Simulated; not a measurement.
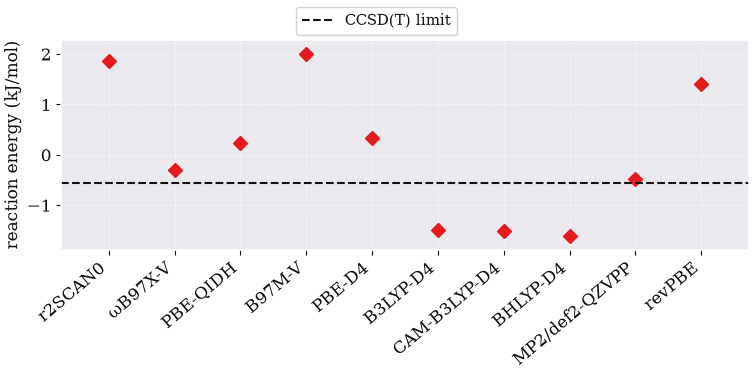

Electronic reaction energy of C₂H₄F₂O (COC(F)F) + CH₄BBrO₂ (COB(O)Br) → C₂H₆BBrO₂ (COB(Br)OC) + CH₂F₂O (OC(F)F) (SMILES in brackets) at several levels (functionals in def2-TZVPP unless a basis is named), isolated molecules at PBE0-D4 triple-zeta geometries, minima by their frequencies, no zero-point or thermal terms. The line is frozen-core CCSD(T) at the basis limit (MP2 extrapolated from triple and quadruple zeta, plus CCSD(T) less MP2 in a smaller set). PBE-QIDH holds a correlation term that converges slowly with the basis, so part of the distance to the limit is basis error. No dispersion term is added to r2SCAN0, PBE-QIDH and revPBE. The distance of MP2/def2-QZVPP to the limit includes basis error.

Q: What range do the values span, the line included?

A: From −1.6 kJ/mol (BHLYP-D4) to 2.0 kJ/mol (B97M-V).

Q: Give the values.

A:
```csv
level,kJ/mol,less CCSD(T) limit
r2SCAN0,1.9,2.4
ωB97X-V,−0.3,0.3
PBE-QIDH,0.2,0.8
B97M-V,2.0,2.6
PBE-D4,0.3,0.9
B3LYP-D4,−1.5,−0.9
CAM-B3LYP-D4,−1.5,−0.9
BHLYP-D4,−1.6,−1.0
MP2/def2-QZVPP,−0.5,0.1
revPBE,1.4,2.0
CCSD(T) limit,−0.6,0.0
```

Known limits of this run: no scalar relativity up to krypton; outer-core shells are correlated without core-valence functions, which makes the correlated values less sure; one conformer of each flexible molecule.
